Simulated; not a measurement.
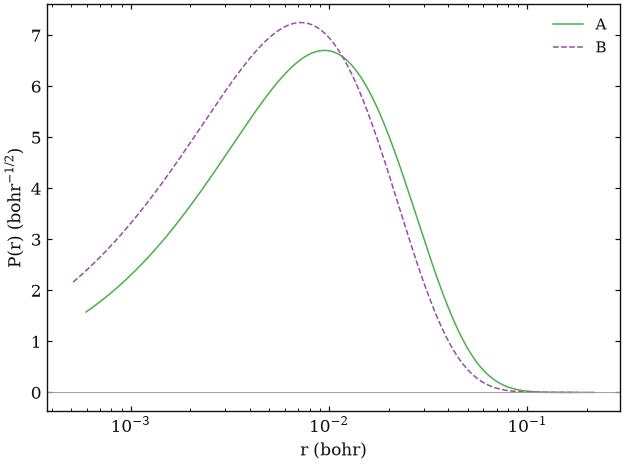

Two nuclei with the same 6 electrons, [He] 2s2 2p2 (2p1/2: 2), were computed: Cf⁹²⁺; Po⁷⁸⁺. Computed with the in-house radial solver: Dirac Kohn-Sham, PBE, spin-unpolarised, spherical densities, finite nucleus.

The plot shows P(r) = r R(r) of the 1s orbital in both runs (large components where relativistic).

Q: Assign A and B.

Answer: A is Po⁷⁸⁺ (⟨r⟩ = 0.0155 bohr, eigenvalue −102.4 keV); B is Cf⁹²⁺ (⟨r⟩ = 0.0124 bohr, eigenvalue −147.4 keV). The larger nuclear charge pulls the orbital in.

Cost: of two timed runs behind this, the shorter took 0.03 s of wall time and the longer 0.04 s, on one thread (processor not recorded).
